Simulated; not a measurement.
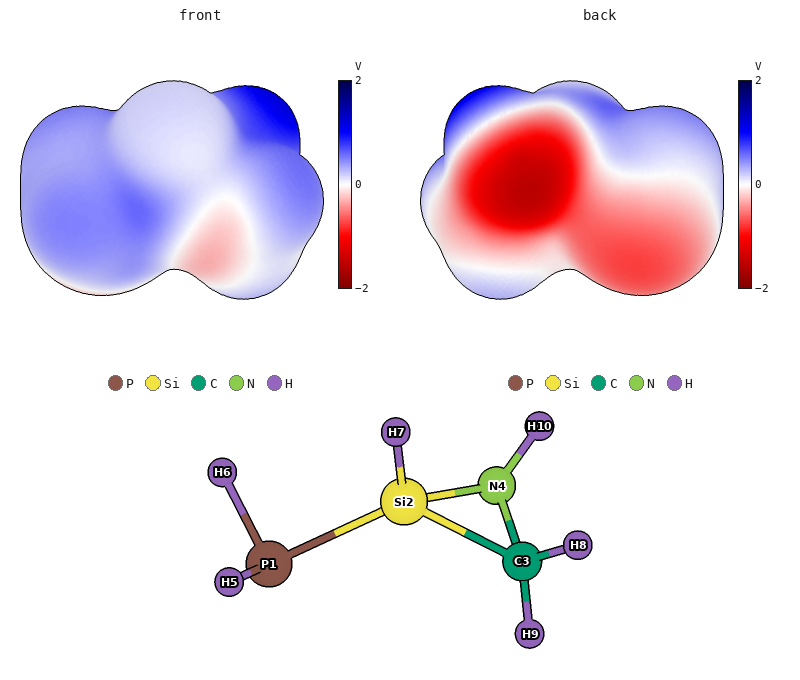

CH6NPSi (SMILES P[SiH]1CN1). The electrostatic potential painted on the density surface at 0.001 e/bohr³, seen from the front and from behind; the colour scale runs from red (negative) to blue (positive). The bare structure is drawn below in the same view.

These are results of an electronic-structure code, RKS revPBE-D4/def2-SVP, not measurements.

Input

```
crystal:
  periodic: [false, false, false]
  atoms:
    - { symbol: P, position_ang: [-1.8988, 0.9775, -0.1463] }
    - { symbol: Si, position_ang: [0.0203, 0.5796, 0.6634] }
    - { symbol: C, position_ang: [0.6349, -1.1247, 0.4331] }
    - { symbol: "N", position_ang: [0.8845, -0.173, -0.6376] }
    - { symbol: H, position_ang: [-2.71283, 0.64354, 0.94045] }
    - { symbol: H, position_ang: [-1.9605, 2.3843, 0.08885] }
    - { symbol: H, position_ang: [0.9597, 1.7057, 0.9878] }
    - { symbol: H, position_ang: [1.5925, -1.372, 1.0004] }
    - { symbol: H, position_ang: [-0.0657, -1.8905, 0.3679] }
    - { symbol: H, position_ang: [1.7628, 0.1806, -0.6776] }
basis:
  gaussian: { orbitals: def2-SVP }
hamiltonian:
  xc: revpbe
  dispersion: d4
relax:
  f_tol: 0.015
  max_steps: 40
output:
  orbitals: {}
```

Run with:

```sh
dft run input.yaml --threads 1 --pin off --max-ram 2048MiB --backend cpu --events-out ev --progress --plain --runs-dir out
```

The fields are those of the relaxed geometry.

Where is the surface potential most negative and most positive?

The most negative region (about −1.5 V) lies over N4, the most positive (about +1.1 V) over H10. N4 is a likely acceptor of a hydrogen bond.

Timing: the revPBE-D4/def2-SVP relaxation behind this (10 atoms in its input) took 52 s of wall time on one thread of Arm Neoverse V1, with a peak memory of 0.15 GiB. The host was shared, and the program was a development build.
